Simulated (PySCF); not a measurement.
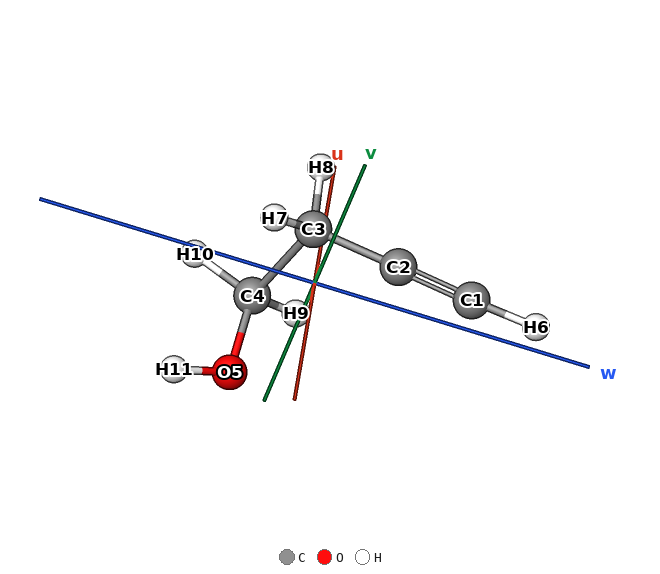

The lines u, v and w are the principal axes of the g tensor. The species has charge +1 and is a spin doublet. The computed structure is the end point of a GFN2-xTB optimisation. No frequency run is at hand to confirm it as a minimum. Method: UKS B3LYP, pcH-1 on C H O, non-relativistic, mean-field spin-orbit, GIAO (PySCF 2.14.0).

Question: Along which axis does g lie farthest from the free-electron value?

Answer: Along w: the shift is 10870 ppm.

Give the principal values and shifts.

```csv
axis,g,shift (ppm)
u,2.00643,4110
v,2.00230,−18
w,2.01319,10870
```

Cost: the PySCF run behind this (11 atoms in its input) took 19 s of wall time on one thread (processor not recorded).
